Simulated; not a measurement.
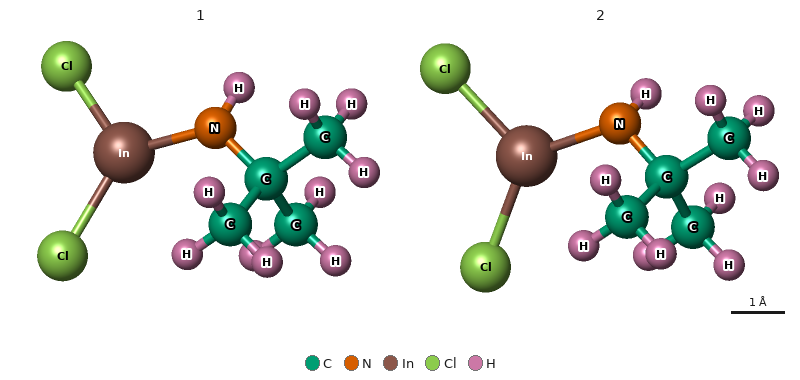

Two geometries of C₄H₁₀Cl₂InN, drawn at one scale. One is the start of a relaxation, the other its converged end. The picture is a ball-and-stick view, seen at a tilt.

Level of theory: RKS PBE0-D4/def2-TZVP. Set-up: force threshold 0.005 eV/Å; at most 150 steps.

**Which of the two is the end point?**

Structure 1 is the relaxed one. The start comes from GFN2-xTB. A Cl atom moves most after the best rigid fit: 0.96 Å. Largest moves by element: Cl 0.96 Å, H 0.29 Å, C 0.16 Å, N 0.12 Å, In 0.10 Å. Among the contacts that change: In–N 2.096 → 2.002 Å, C–In 3.363 → 3.436 Å, C–N 1.449 → 1.464 Å, Cl–In 2.326 → 2.312 Å. Bond angles that change, for instance: C–N–In 118.1° → 124.8°, In–N–H 106.9° → 111.8°, N–In–Cl 131.0° → 126.9°. Among other motions, groups turn about In–N by about 35°. The energy falls by 14.6 kJ/mol in 15 geometry steps. The largest force component goes from 1.1 to 0.0029 eV/Å. The run took about 50 s of wall time on a shared GPU.

Hardware: one NVIDIA H100 GPU, with 5 threads of AMD EPYC 7R13. The host and GPU were shared with other jobs. The program was a development build.
